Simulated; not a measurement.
```xyz
9

Ge    0.5239   -0.0353   -0.6646
H    -0.8377    1.0713    3.8182
O     1.9239   -0.0750   -1.7273
H     2.6527   -0.6173   -1.4666
H    -0.4874    0.8546   -1.3769
H     0.0261   -1.4395   -0.3437
O     0.9914    0.6453    0.8910
H     1.3245    1.5296    0.8946
H    -0.4255    0.9029    3.2179
```

All numbers below come from RHF/def2-SVP.

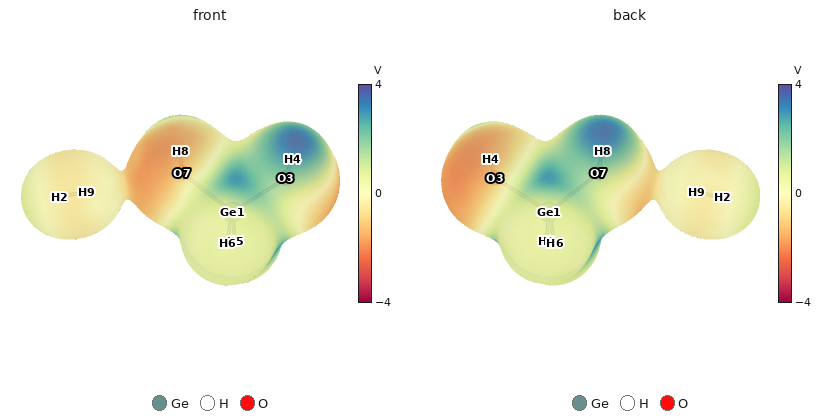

GeH4O2···H2. The molecular electrostatic potential painted on the density surface at 0.004 e/bohr³, seen from the front and from behind; the colour scale runs from red (negative) to blue (positive).

Which sites attract a positive test charge, and which a negative one?

A positive charge is drawn to the negative regions and a negative charge to the positive ones. The most negative region (about −2.0 V) lies over O3, the most positive (about +3.4 V) over H4 and H8. O3 is a likely acceptor of a hydrogen bond.

The run behind this (9 atoms in its input) took 45 s (wall time) on one thread of Arm Neoverse V1, with a peak memory of 0.17 GiB. The host was shared, so the time is rough. The program was a development build.
